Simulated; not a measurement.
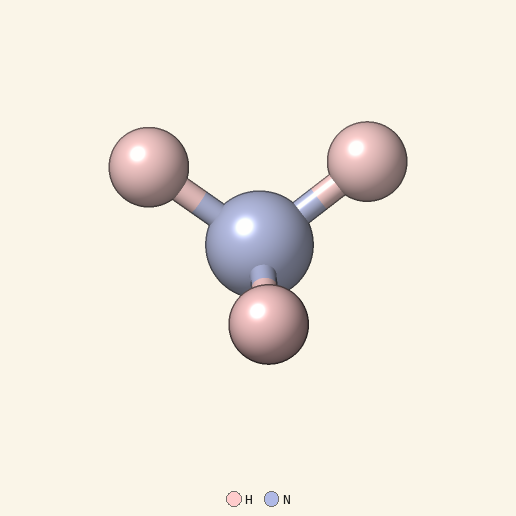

The computed structure is the end point of a PBE0-D4/def2-TZVP optimisation. Properties computed with RKS PBE0-D4/def2-TZVP.

Question: What is the dipole moment?

Answer: 1.69 D.

Question: Give the harmonic zero-point energy at this level.

Answer: 90.5 kJ/mol.

Timing: the PBE0-D4/def2-TZVP vibrational analysis behind this (4 atoms in its input) needed 14 s of wall time on 4 threads of AMD EPYC. The host was shared, and the program was a development build.
